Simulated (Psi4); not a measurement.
# Run report: GeH₃O, property calculation

The run: property calculation of GeH₃O, multiplicity 2. Method and program: HF/def2-SVP, UHF (Psi4 1.11).

The geometry comes from this level: PBE0-D4/def2-TZVP.

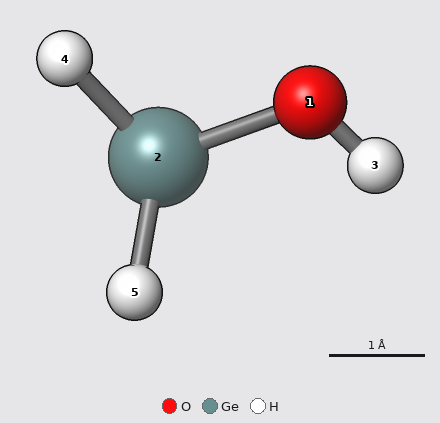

The structure (ball-and-stick view, seen on its broad side; atoms are numbered from 1 in the order of the input). Sticks mark near contacts.

Key numbers:

| quantity | value |
| --- | --- |
| outcome | converged |
| total energy | −2151.627875 hartree |
| basis functions | 61 |
| ⟨S²⟩ | 0.754 |
| dipole moment | 1.78 D |
| hardware | 1 thread of Intel Xeon @ 2.50GHz (Skylake/Cascade Lake), 16 GiB of memory available, shared host |
| wall time | 2.4 s |
| peak memory | 0.23 GiB |

The input (job.in):
```
memory 1600 mb

molecule {
  0 2
  O      0.355500    -1.075800     0.460700
  Ge    -0.520100     0.416100     0.017700
  H      1.097400    -0.907600     1.046500
  H     -1.396800    -0.014400    -1.180300
  H      0.513900     1.508000    -0.385900
  units angstrom
  symmetry c1
}

set reference uhf
set puream true
set scf_type pk
set maxiter 150

e, wfn = energy("scf/def2-SVP", return_wfn=True)
oeprop(wfn, "DIPOLE", "QUADRUPOLE", "MULLIKEN_CHARGES", "LOWDIN_CHARGES")
```

Run as:
```bash
psi4 -n 1 job.in job.out
```

What the program printed:
```
Psi4 1.11 release

   => Loading Basis Set <=

    Name: DEF2-SVP
    Role: ORBITAL
    Keyword: BASIS

         ---------------------------------------------------------
                                   SCF
                              UHF Reference
                        1 Threads,   1525 MiB Core
         ---------------------------------------------------------

  ==> Geometry <==

    Molecular point group: c1
    Full point group: C1

    Geometry (in Angstrom), charge = 0, multiplicity = 2:

       Center              X                  Y                   Z               Mass
    ------------   -----------------  -----------------  -----------------  -----------------
         O            0.705663389181    -1.227961870034     0.372970999708    15.994914619570
         GE          -0.169936610819     0.263938129966    -0.070029000292    73.921177761000
         H            1.447563389181    -1.059761870034     0.958770999708     1.007825032230
         H           -1.046636610819    -0.166561870034    -1.268029000292     1.007825032230
         H            0.864063389181     1.355838129966    -0.473629000292     1.007825032230

  Running in c1 symmetry.

  Rotational constants: A =      3.29189  B =      0.35340  C =      0.33318 [cm^-1]
  Rotational constants: A =  98688.34796  B =  10594.76541  C =   9988.43755 [MHz]
  Nuclear repulsion =  113.083763680620223

  Charge       = 0
  Multiplicity = 2
  Electrons    = 43
  Nalpha       = 22
  Nbeta        = 21

  ==> Algorithm <==

  SCF Algorithm Type is PK.
  DIIS enabled.
  MOM disabled.
  Fractional occupation disabled.
  Guess Type is SAD.
  Energy threshold   = 1.00e-06
  Density threshold  = 1.00e-06
  Integral threshold = 1.00e-12

  ==> Primary Basis <==

  Basis Set: DEF2-SVP
    Blend: DEF2-SVP
    Number of shells: 27
    Number of basis functions: 61
    Number of Cartesian functions: 65
    Spherical Harmonics?: true
    Max angular momentum: 2

  ==> Integral Setup <==

  Using in-core PK algorithm.
   Calculation information:
      Number of atoms:                   5
      Number of AO shells:              27
      Number of primitives:             57
      Number of atomic orbitals:        65
      Number of basis functions:        61

      Integral cutoff                 1.00e-12
      Number of threads:                 1

  Performing in-core PK
  Using 3577772 doubles for integral storage.
  We computed 70375 shell quartets total.
  Whereas there are 71631 unique shell quartets.

  ==> DiskJK: Disk-Based J/K Matrices <==

    J tasked:                  Yes
    K tasked:                  Yes
    wK tasked:                  No
    Memory [MiB]:             1144
    Schwarz Cutoff:          1E-12

  Minimum eigenvalue in the overlap matrix is 2.4616809202E-02.
  Reciprocal condition number of the overlap matrix is 6.1800894173E-03.
    Using symmetric orthogonalization.

  ==> Pre-Iterations <==

  SCF Guess: Superposition of Atomic Densities via on-the-fly atomic UHF (no occupation information).

   -------------------------
    Irrep   Nso     Nmo
   -------------------------
     A         61      61
   -------------------------
    Total      61      61
   -------------------------

  ==> Iterations <==

                        Total Energy        Delta E     RMS |[F,P]|

   @UHF iter SAD: -2147.13224979156712   -2.14713e+03   0.00000e+00
   @UHF iter   1: -2150.59705188740782   -3.46480e+00   3.37329e-02 ADIIS/DIIS
   @UHF iter   2: -2151.21035326822903   -6.13301e-01   2.62127e-02 ADIIS/DIIS
   @UHF iter   3: -2151.62069206853403   -4.10339e-01   2.48472e-03 ADIIS/DIIS
   @UHF iter   4: -2151.62706268913780   -6.37062e-03   4.06098e-04 ADIIS/DIIS
   @UHF iter   5: -2151.62762069792689   -5.58009e-04   1.90684e-04 ADIIS/DIIS
   @UHF iter   6: -2151.62781036695060   -1.89669e-04   8.53470e-05 DIIS
   @UHF iter   7: -2151.62786668823628   -5.63213e-05   2.97223e-05 DIIS
   @UHF iter   8: -2151.62787382838451   -7.14015e-06   1.15496e-05 DIIS
   @UHF iter   9: -2151.62787487154037   -1.04316e-06   4.27307e-06 DIIS
   @UHF iter  10: -2151.62787504037124   -1.68831e-07   1.57833e-06 DIIS
   @UHF iter  11: -2151.62787506543009   -2.50589e-08   4.45669e-07 DIIS
  Energy and wave function converged.

  ==> Post-Iterations <==

   @Spin Contamination Metric:   4.132558565E-03
   @S^2 Expected:                7.500000000E-01
   @S^2 Observed:                7.541325586E-01
   @S   Expected:                5.000000000E-01
   @S   Observed:                5.000000000E-01

    Orbital Energies [Eh]
    ---------------------

    Alpha Occupied:

       1A   -405.217019     2A    -52.142862     3A    -46.245514
       4A    -46.243053     5A    -46.242799     6A    -20.547106
       7A     -7.203215     8A     -5.184360     9A     -5.178718
      10A     -5.177168    11A     -1.658574    12A     -1.653975
      13A     -1.651903    14A     -1.649494    15A     -1.648871
      16A     -1.295504    17A     -0.744278    18A     -0.630806
      19A     -0.537757    20A     -0.518199    21A     -0.473074
      22A     -0.331930

    Alpha Virtual:

      23A      0.126939    24A      0.181454    25A      0.203269
      26A      0.233363    27A      0.294429    28A      0.431938
      29A      0.453565    30A      0.545237    31A      0.554373
      32A      0.572268    33A      0.611562    34A      0.630272
      35A      0.731978    36A      0.885990    37A      1.015645
      38A      1.068845    39A      1.295547    40A      1.317217
      41A      1.387842    42A      1.540379    43A      1.680207
      44A      1.714846    45A      1.792416    46A      1.878657
      47A      1.949718    48A      1.995294    49A      2.128395
      50A      2.197702    51A      2.554349    52A      2.728150
      53A      2.762764    54A      2.812353    55A      2.864147
      56A      3.041688    57A      3.066853    58A      3.286844
      59A      3.352240    60A      3.498671    61A      4.119947

    Beta Occupied:

       1A   -405.214646     2A    -52.141472     3A    -46.242752
       4A    -46.242594     5A    -46.241956     6A    -20.542107
       7A     -7.197795     8A     -5.178117     9A     -5.176721
      10A     -5.172425    11A     -1.656907    12A     -1.651197
      13A     -1.649337    14A     -1.647031    15A     -1.646584
      16A     -1.282428    17A     -0.714921    18A     -0.611022
      19A     -0.510277    20A     -0.491451    21A     -0.453842

    Beta Virtual:

      22A      0.041586    23A      0.147287    24A      0.214240
      25A      0.218812    26A      0.244330    27A      0.310481
      28A      0.437115    29A      0.511986    30A      0.567469
      31A      0.572202    32A      0.599086    33A      0.652188
      34A      0.660514    35A      0.766409    36A      0.889427
      37A      1.030175    38A      1.084432    39A      1.311037
      40A      1.324251    41A      1.390766    42A      1.545615
      43A      1.689054    44A      1.719962    45A      1.800347
      46A      1.889054    47A      1.960068    48A      2.001261
      49A      2.137539    50A      2.207379    51A      2.558231
      52A      2.740666    53A      2.775150    54A      2.823553
      55A      2.879003    56A      3.049091    57A      3.077949
      58A      3.293702    59A      3.358950    60A      3.505543
      61A      4.123314

    Final Occupation by Irrep:
              A
    DOCC [    21 ]
    SOCC [     1 ]
    NA   [    22 ]
    NB   [    21 ]

  @UHF Final Energy: -2151.62787506543009

   => Energetics <=

    Nuclear Repulsion Energy =            113.0837636806202227
    One-Electron Energy =               -3225.5815818672672322
    Two-Electron Energy =                 960.8699431212171476
    Total Energy =                      -2151.6278750654300893

  UHF NO Occupations:
  HONO-2 :   20  A 1.9995588
  HONO-1 :   21  A 1.9986356
  HONO-0 :   22  A 1.0000000
  LUNO+0 :   23  A 0.0013644
  LUNO+1 :   24  A 0.0004412
  LUNO+2 :   25  A 0.0001329
  LUNO+3 :   26  A 0.0000551

Computation Completed

Properties will be evaluated at   0.000000,   0.000000,   0.000000 [a0]

Properties computed using the SCF density matrix

 Multipole Moments:

 ------------------------------------------------------------------------------------
     Multipole            Electronic (a.u.)      Nuclear  (a.u.)        Total (a.u.)
 ------------------------------------------------------------------------------------

 L = 1.  Multiply by 2.5417464519 to convert [e a0] to [Debye]
 Dipole X            :         -2.6322687            2.7822924            0.1500237
 Dipole Y            :          2.9734094           -2.3586813            0.6147281
 Dipole Z            :          0.3777806           -0.0756779            0.3021027
 Magnitude           :                                                    0.7011874

 ------------------------------------------------------------------------------------

	total time  =          2 seconds =       0.03 minutes

Properties will be evaluated at   0.000000,   0.000000,   0.000000 [a0]
OEProp: No title given, name of density matrix used for the following properties is 'SCF alpha density'

 Multipole Moments:

 ------------------------------------------------------------------------------------
     Multipole            Electronic (a.u.)      Nuclear  (a.u.)        Total (a.u.)
 ------------------------------------------------------------------------------------

 L = 1.  Multiply by 2.5417464519 to convert [e a0] to [Debye]
 Dipole X            :         -2.6322687            2.7822924            0.1500237
 Dipole Y            :          2.9734094           -2.3586813            0.6147281
 Dipole Z            :          0.3777806           -0.0756779            0.3021027
 Magnitude           :                                                    0.7011874

 L = 2.  Multiply by 1.3450342976 to convert [e a0^2] to [Debye ang]
 Quadrupole XX       :        -48.4007981           31.5871058          -16.8136923
 Quadrupole XY       :         30.2658207          -30.5530399           -0.2872193
 Quadrupole XZ       :        -15.5819698           17.1130906            1.5311208
 Quadrupole YY       :        -82.6421445           61.7133023          -20.9288423
 Quadrupole YZ       :         20.0196283          -20.3638101           -0.3441818
 Quadrupole ZZ       :        -32.0581170           14.3601540          -17.6979629
 Traceless XX        :          5.9662217           -4.2997482            1.6664735
 Traceless YY        :        -28.2751246           25.8264482           -2.4486764
 Traceless ZZ        :         22.3089029          -21.5267000            0.7822029

 ------------------------------------------------------------------------------------
  Mulliken Charges: (a.u.)
   Center  Symbol    Alpha    Beta     Spin     Total
       1     O     4.33389  4.26877  0.06512 -0.60267
       2    GE    16.07574 15.26526  0.81048  0.65900
       3     H     0.39301  0.39931 -0.00630  0.20768
       4     H     0.58900  0.53311  0.05589 -0.12211
       5     H     0.60836  0.53355  0.07481 -0.14191

   Total alpha = 22.00000, Total beta = 21.00000, Total charge =  0.00000

  Lowdin Charges: (a.u.)
   Center  Symbol    Alpha    Beta     Spin     Total
       1     O     4.18360  4.11434  0.06926 -0.29795
       2    GE    16.21670 15.37613  0.84057  0.40716
       3     H     0.45982  0.46064 -0.00082  0.07954
       4     H     0.56390  0.52409  0.03981 -0.08799
       5     H     0.57597  0.52479  0.05118 -0.10076

  Total alpha = 22.00000, Total beta = 21.00000, Total charge =  0.00000

    Psi4 run time: 0:00:01.25
```

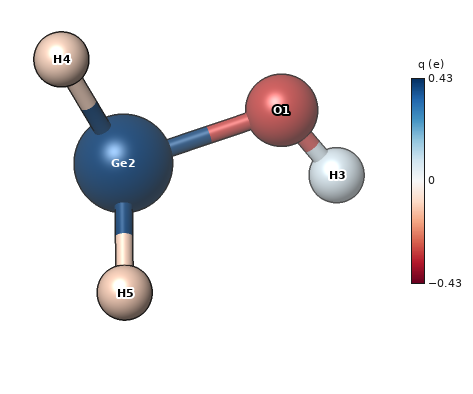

Löwdin charges, as the colour of each atom (ball-and-stick view, seen at an oblique angle; atoms are numbered from 1 in the order of the input). By element: O −0.30, Ge +0.41 and H −0.10 to +0.08 e.
